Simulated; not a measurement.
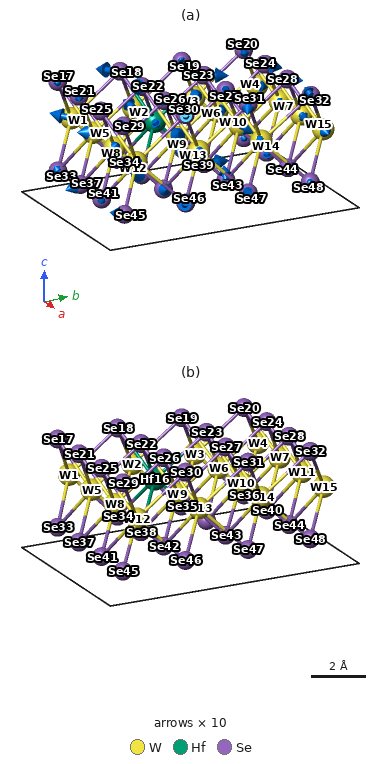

The structure of a slab of composition W₁₅HfSe₃₂ before (top) and after (bottom) a relaxation, at one scale. The blue arrows give the displacements, magnified 10 times.

The picture is a ball-and-stick view of the cell of the calculation, outlined in the plane, without the vacuum, seen slightly off an axis.

These are results of DFT, PBEsol, PAW, plane waves, not measurements. Set-up: plane-wave cutoff 420 eV; k-point mesh 1 × 1 × 1; no spin polarisation; atoms relaxed in a fixed cell; force threshold 0.03 eV/Å; at most 80 steps.

What changed between the two?

The largest move relative to the layer's centre is that of Se18, 0.11 Å within the plane. By element the largest moves are Se 0.11 Å, W 0.09 Å, Hf 0.04 Å. The cell stays as it was. Near-neighbour distances that change, for instance: W1–W15 3.325 → 3.208 Å, Hf16–Se22 2.495 → 2.601 Å, Hf16–Se18 2.501 → 2.602 Å, W1–Hf16 3.232 → 3.330 Å. Among the angles between lasting bonds that change: W9–Se43–W10 79.2° → 83.0°, Se32–W15–Se45 132.8° → 136.5°, Se29–W15–Se44 138.6° → 135.6°. The energy falls by 0.785 eV per cell of the calculation in 3 geometry steps. The largest force component goes from 1.3 to 0.016 eV/Å.

Cost: the PBEsol relaxation behind this (48 atoms in its input) needed 7.3 s of wall time on one NVIDIA GB300 GPU, with 8 threads of Arm Neoverse V2. Command: `dft run in.yaml --threads 8 --pin off --max-ram 118750MiB --runs-dir r --events-out ev --progress --plain --backend cuda --devices 0,`. The host was shared, and the program was a development build.
